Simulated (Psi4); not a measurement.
**Single-point calculation of SnH₂ClO**

The run: single-point calculation of SnH₂ClO, multiplicity 2. Method and program: PBE/def2-SVP, UKS, core potentials def2 (Psi4 1.11).

The geometry comes from this level: PBE0-D4/def2-TZVP.

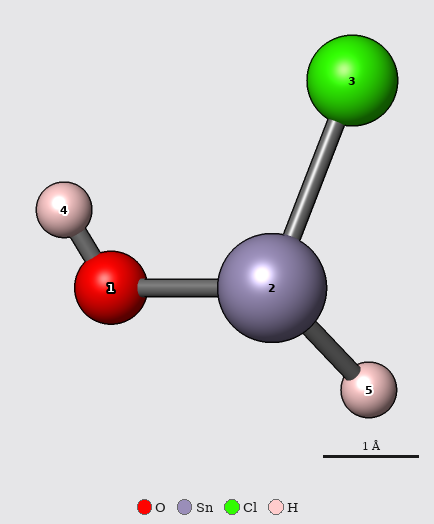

Fig. 1: The input geometry (ball-and-stick view, seen at a tilt; atoms are numbered from 1 in the order of the input). Sticks mark near contacts. Bond lengths as drawn: Cl–Sn 2.35 Å, H–O 0.96 Å, H–Sn 1.74 Å and O–Sn 1.96 Å.

**The input (clh2osn.py)**
```python
import psi4

psi4.set_memory('1600 MB')
psi4.set_num_threads(1)
psi4.core.set_output_file('psi4.out', False)

geom = psi4.geometry("""
0 2
O     -1.283600     0.069700    -0.537300
Sn     0.678700     0.118800    -0.475700
Cl     1.263300    -1.237700     1.355600
H     -1.653300    -0.790500    -0.318200
H      1.044700     1.766200    -0.065800
symmetry c1
""")

psi4.set_options({
    'basis': 'def2-SVP',
    'reference': 'uks',
    'scf_type': 'df',
    'scf_initial_accelerator': 'none',
})

E = psi4.energy('pbe', molecule=geom)
print(f'total energy {E:.8f} hartree = {E * 27.211386:.5f} eV')
```

Machine: 1 thread of AMD EPYC (Zen 3), 16 GiB of memory available, shared host.

Run as:
```bash
python clh2osn.py
```

**Log**
```
=> Loading Basis Set <=

    Name: DEF2-SVP
    Role: ORBITAL
    Keyword: BASIS

    !!!  WARNING: ECP capability is in beta. Please check occupations closely.  !!!

         ---------------------------------------------------------
                                   SCF
                              UKS Reference
                        1 Threads,   1525 MiB Core
         ---------------------------------------------------------

  ==> Geometry <==

    Molecular point group: c1
    Full point group: C1

    Geometry (in Angstrom), charge = 0, multiplicity = 2:

       Center              X                  Y                   Z               Mass
    ------------   -----------------  -----------------  -----------------  -----------------
         O           -1.887535465930     0.225519844437    -0.429626476549    15.994914619570
         SN           0.074764534070     0.274619844437    -0.368026476549   119.902201630000
         CL           0.659364534070    -1.081880155563     1.463273523451    34.968852682000
         H           -2.257235465930    -0.634680155563    -0.210526476549     1.007825032230
         H            0.440764534070     1.922019844437     0.041873523451     1.007825032230

  Running in c1 symmetry.

  Rotational constants: A =      0.31483  B =      0.09566  C =      0.07503 [cm^-1]
  Rotational constants: A =   9438.31309  B =   2867.91366  C =   2249.39658 [MHz]
  Nuclear repulsion =  175.205929457982222

  Charge       = 0
  Multiplicity = 2
  Electrons    = 49
  Nalpha       = 25
  Nbeta        = 24

  ==> Algorithm <==

  SCF Algorithm Type is DF.
  DIIS enabled.
  MOM disabled.
  Fractional occupation disabled.
  Guess Type is SAD.
  Energy threshold   = 1.00e-06
  Density threshold  = 1.00e-06
  Integral threshold = 1.00e-12

  ==> Primary Basis <==

  Basis Set: DEF2-SVP
    Blend: DEF2-SVP
    Number of shells: 30
    Number of basis functions: 68
    Number of Cartesian functions: 72
    Spherical Harmonics?: true
    Max angular momentum: 2

  Core potential: DEF2-SVP
    Number of shells: 4
    Number of ECP primitives: 18
    Number of ECP core electrons: 28
    Max angular momentum: 3

  ==> DFT Potential <==

   => LibXC <=

    Version 7.1.2

   => Composite Functional: PBE <=

    PBE GGA Exchange-Correlation Functional

    Deriv               =              1
    GGA                 =           TRUE
    Meta                =          FALSE

    Exchange Hybrid     =          FALSE
    MP2 Hybrid          =          FALSE

   => Exchange Functionals <=

    1.0000     XC_GGA_X_PBE

   => Correlation Functionals <=

    1.0000     XC_GGA_C_PBE

   => LibXC Density Thresholds  <==

    XC_GGA_C_PBE:  1.00E-12
    XC_GGA_X_PBE:  1.00E-15

   => Molecular Quadrature <=

    Radial Scheme          =       TREUTLER
    Pruning Scheme         =           NONE
    Nuclear Scheme         =       TREUTLER

    Blocking Scheme        =         OCTREE
    BS radius alpha        =              1
    Pruning alpha          =              1
    Radial Points          =             75
    Spherical Points       =            302
    Total Points           =         107945
    Total Blocks           =            859
    Max Points             =            256
    Max Functions          =             67
    Weights Tolerance      =       1.00E-15

   => Loading Basis Set <=

    Name: (DEF2-SVP AUX)
    Role: JKFIT
    Keyword: DF_BASIS_SCF

  ==> Integral Setup <==

  DFHelper Memory: AOs need 0.018 GiB; user supplied 0.953 GiB.
  SCF_SUBTYPE=INCORE selected. In-core MEM_DF algorithm will be used.
  Using in-core AOs.

  ==> MemDFJK: Density-Fitted J/K Matrices <==

    J tasked:                   Yes
    K tasked:                    No
    wK tasked:                   No
    Memory [MiB]:               976
    Algorithm:                 Core
    Schwarz Cutoff:           1E-12
    Mask sparsity (%):       2.4221
    Fitting Condition:        1E-10

   => Auxiliary Basis Set <=

  Basis Set: (DEF2-SVP AUX)
    Blend: DEF2-UNIVERSAL-JKFIT
    Number of shells: 121
    Number of basis functions: 459
    Number of Cartesian functions: 597
    Spherical Harmonics?: true
    Max angular momentum: 5

  Cached 100.0% of DFT collocation blocks in 0.164 [GiB].

  Minimum eigenvalue in the overlap matrix is 2.8428121645E-02.
  Reciprocal condition number of the overlap matrix is 7.3320547066E-03.
    Using symmetric orthogonalization.

  ==> Pre-Iterations <==

  SCF Guess: Superposition of Atomic Densities via on-the-fly atomic UHF (no occupation information).

   -------------------------
    Irrep   Nso     Nmo
   -------------------------
     A         68      68
   -------------------------
    Total      68      68
   -------------------------

  ==> Iterations <==

                           Total Energy        Delta E     RMS |[F,P]|

   @DF-UKS iter SAD:  -749.08645311409782   -7.49086e+02   0.00000e+00
   @DF-UKS iter   1:  -750.16929710393038   -1.08284e+00   1.22611e-02 DIIS
   @DF-UKS iter   2:  -746.22689887166655    3.94240e+00   3.54345e-02 DIIS
   @DF-UKS iter   3:  -750.38278118463018   -4.15588e+00   5.11352e-03 DIIS
   @DF-UKS iter   4:  -750.45144960585492   -6.86684e-02   2.53140e-03 DIIS
   @DF-UKS iter   5:  -750.46403811893003   -1.25885e-02   8.15015e-04 DIIS
   @DF-UKS iter   6:  -750.46576340896115   -1.72529e-03   3.15841e-04 DIIS
   @DF-UKS iter   7:  -750.46596079131928   -1.97382e-04   1.25585e-04 DIIS
   @DF-UKS iter   8:  -750.46600737408176   -4.65828e-05   2.65237e-05 DIIS
   @DF-UKS iter   9:  -750.46600999014640   -2.61606e-06   5.51251e-06 DIIS
   @DF-UKS iter  10:  -750.46601010882409   -1.18678e-07   1.70071e-06 DIIS
   @DF-UKS iter  11:  -750.46601011832638   -9.50229e-09   4.02199e-07 DIIS
  Energy and wave function converged.

  ==> Post-Iterations <==

   Electrons on quadrature grid:
      Nalpha   =   24.9999990457 ; deviation = -9.543e-07
      Nbeta    =   23.9999998253 ; deviation = -1.747e-07
      Ntotal   =   48.9999988710 ; deviation = -1.129e-06

   @Spin Contamination Metric:   2.171518888E-03
   @S^2 Expected:                7.500000000E-01
   @S^2 Observed:                7.521715189E-01
   @S   Expected:                5.000000000E-01
   @S   Observed:                5.000000000E-01

    Orbital Energies [Eh]
    ---------------------

    Alpha Occupied:

       1A   -100.620854     2A    -18.765297     3A     -9.155972
       4A     -6.984612     5A     -6.977545     6A     -6.976978
       7A     -4.920176     8A     -3.302980     9A     -3.300935
      10A     -3.298879    11A     -0.981044    12A     -0.968726
      13A     -0.965126    14A     -0.963476    15A     -0.962567
      16A     -0.870636    17A     -0.719939    18A     -0.483762
      19A     -0.397819    20A     -0.330156    21A     -0.306000
      22A     -0.290392    23A     -0.270318    24A     -0.263705
      25A     -0.199806

    Alpha Virtual:

      26A     -0.037957    27A     -0.034139    28A      0.012219
      29A      0.064632    30A      0.138735    31A      0.175824
      32A      0.186463    33A      0.233671    34A      0.286990
      35A      0.298831    36A      0.332959    37A      0.397393
      38A      0.468379    39A      0.561950    40A      0.593952
      41A      0.630899    42A      0.731704    43A      0.739809
      44A      0.745738    45A      0.753150    46A      0.809672
      47A      0.884107    48A      0.898388    49A      0.947439
      50A      0.956780    51A      1.036843    52A      1.160383
      53A      1.257029    54A      1.372878    55A      1.421365
      56A      1.443393    57A      1.589864    58A      1.765548
      59A      2.136300    60A      2.554295    61A      2.644970
      62A      2.858508    63A      2.866465    64A      3.595240
      65A     14.389509    66A     14.814562    67A     15.059478
      68A     51.664674

    Beta Occupied:

       1A   -100.620098     2A    -18.761452     3A     -9.155254
       4A     -6.983107     5A     -6.976571     6A     -6.976476
       7A     -4.918824     8A     -3.301744     9A     -3.298780
      10A     -3.297861    11A     -0.977982    12A     -0.966033
      13A     -0.961397    14A     -0.960870    15A     -0.959161
      16A     -0.863377    17A     -0.715528    18A     -0.475572
      19A     -0.390326    20A     -0.316250    21A     -0.296428
      22A     -0.282495    23A     -0.264940    24A     -0.259608

    Beta Virtual:

      25A     -0.165521    26A     -0.027166    27A     -0.023697
      28A      0.031779    29A      0.069548    30A      0.145854
      31A      0.184076    32A      0.201487    33A      0.242302
      34A      0.302188    35A      0.309797    36A      0.356265
      37A      0.414633    38A      0.481452    39A      0.568500
      40A      0.598008    41A      0.648002    42A      0.735912
      43A      0.741761    44A      0.751716    45A      0.762127
      46A      0.816789    47A      0.890102    48A      0.901303
      49A      0.954986    50A      0.964323    51A      1.042129
      52A      1.166919    53A      1.262575    54A      1.379374
      55A      1.443093    56A      1.472208    57A      1.599715
      58A      1.795261    59A      2.138669    60A      2.566384
      61A      2.656802    62A      2.867977    63A      2.870110
      64A      3.599008    65A     14.396666    66A     14.816804
      67A     15.062050    68A     51.666392

    Final Occupation by Irrep:
              A
    DOCC [    24 ]
    SOCC [     1 ]
    NA   [    25 ]
    NB   [    24 ]

  @DF-UKS Final Energy:  -750.46601011832638

   => Energetics <=

    Nuclear Repulsion Energy =            175.2059294579822222
    One-Electron Energy =               -1466.0479649109834099
    Two-Electron Energy =                 595.7644794754344275
    DFT Exchange-Correlation Energy =     -55.3884541407595137
    Empirical Dispersion Energy =           0.0000000000000000
    VV10 Nonlocal Energy =                  0.0000000000000000
    Total Energy =                       -750.4660101183263805

  UHF NO Occupations:
  HONO-2 :   23  A 1.9997939
  HONO-1 :   24  A 1.9992568
  HONO-0 :   25  A 1.0000000
  LUNO+0 :   26  A 0.0007432
  LUNO+1 :   27  A 0.0002061
  LUNO+2 :   28  A 0.0000404
  LUNO+3 :   29  A 0.0000355

Computation Completed

Properties will be evaluated at   0.000000,   0.000000,   0.000000 [a0]

Properties computed using the SCF density matrix

 Multipole Moments:

 ------------------------------------------------------------------------------------
     Multipole            Electronic (a.u.)      Nuclear  (a.u.)        Total (a.u.)
 ------------------------------------------------------------------------------------

 L = 1.  Multiply by 2.5417464519 to convert [e a0] to [Debye]
 Dipole X            :          7.6981918           -7.6774618            0.0207300
 Dipole Y            :         17.4853910          -17.4966484           -0.0112575
 Dipole Z            :        -25.4383567           24.8941231           -0.5442335
 Magnitude           :                                                    0.5447445

 ------------------------------------------------------------------------------------

	total time  =          5 seconds =       0.08 minutes
```

**Results in brief**

```json
{"quantity": "outcome", "value": "converged"}
{"quantity": "total energy", "value": "−750.466010 hartree"}
{"quantity": "basis functions", "value": "68"}
{"quantity": "⟨S²⟩", "value": "0.752"}
{"quantity": "dipole moment", "value": "1.38 D"}
{"quantity": "wall time", "value": "6 s"}
{"quantity": "peak memory", "value": "0.37 GiB"}
```
